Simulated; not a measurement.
# STM images of two layers of 1T-PbO₂

Constant-current images of two layers of 1T-PbO₂, simulated with r²SCAN-D4, 24 × 24 k-points in the plane, at a sample bias of −1.5 V and +1.5 V. Heights count from the topmost atom.

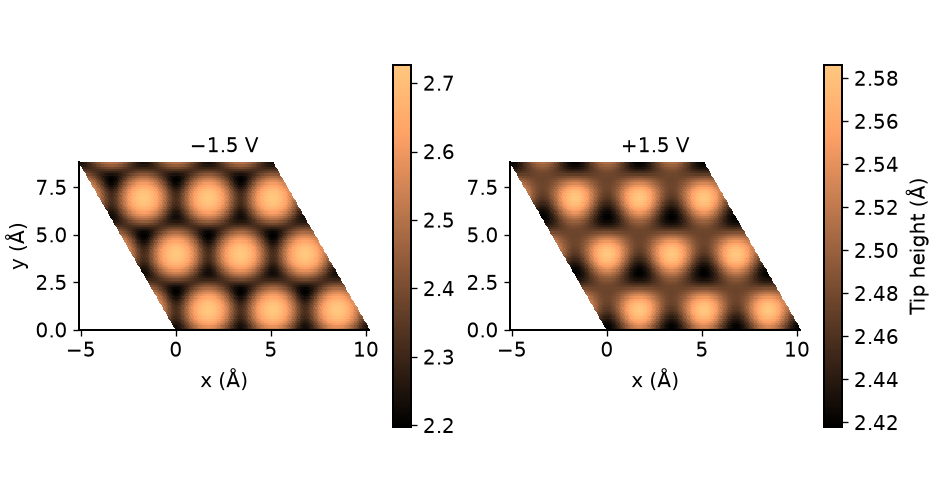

At −1.5 V, where electrons tunnel out of filled states of the sample, the tip stands highest over an O atom of the outermost layer, and its height varies by 0.53 Å. At +1.5 V, where electrons tunnel into empty states of the sample, the tip stands highest over an O atom of the outermost layer, and its height varies by 0.17 Å. Both polarities show the maximum at the same kind of site. The images rest on the density of states at the tip's centre (Tersoff–Hamann), without a real tip's shape or forces. The sheet is a model: the run doesn't tell whether it can be made.

Cost of the run (SCF and DOS, r2SCAN-D4, PbO2, 6 atoms, k-mesh 24×24×1, cutoff 500 eV): 3.2 min of wall time on 2 threads of Arm Neoverse N1, shared host.
